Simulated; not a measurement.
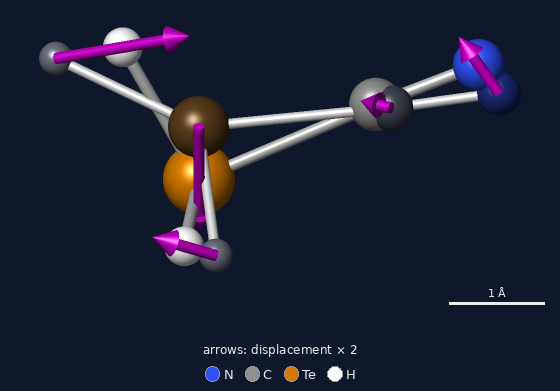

A relaxation of CH2NTe (charge +1). The starting structure is drawn faded, the final one solid; purple arrows show the displacements, 2 times their true length. The two geometries are superimposed by the best rigid fit.

The picture is a ball-and-stick view, seen at a tilt.

These are results of RKS PBE-D4/def2-SVP, not measurements. (force threshold 0.03 eV/Å; at most 250 steps)

Question: Describe the change and its energy.

Answer: The largest move after the best rigid fit is that of an H atom, 0.80 Å. Largest moves by element: H 0.80 Å, Te 0.72 Å, N 0.37 Å, C 0.19 Å. Some distances before and after: C–Te 2.036 → 2.069 Å, H–Te 1.662 → 1.694 Å, C–N 1.145 → 1.174 Å, H–Te 1.690 → 1.694 Å. Among the angles between lasting bonds that change: C–Te–H 148.3° → 92.5°, H–Te–H 122.6° → 90.4°, C–Te–H 86.9° → 92.5°. The energy falls by 62.8 kcal/mol in 9 geometry steps. The largest force component goes from 3.2 to 0.006 eV/Å.

Cost: the run behind this (5 atoms in its input) needed 9 s on 2 threads of Arm Neoverse V2. The command was `dft run in.yaml --threads 2 --pin off --events-out ev --progress --plain --max-ram 4352MiB`. The host was shared, so the time is rough. The program was a development build.
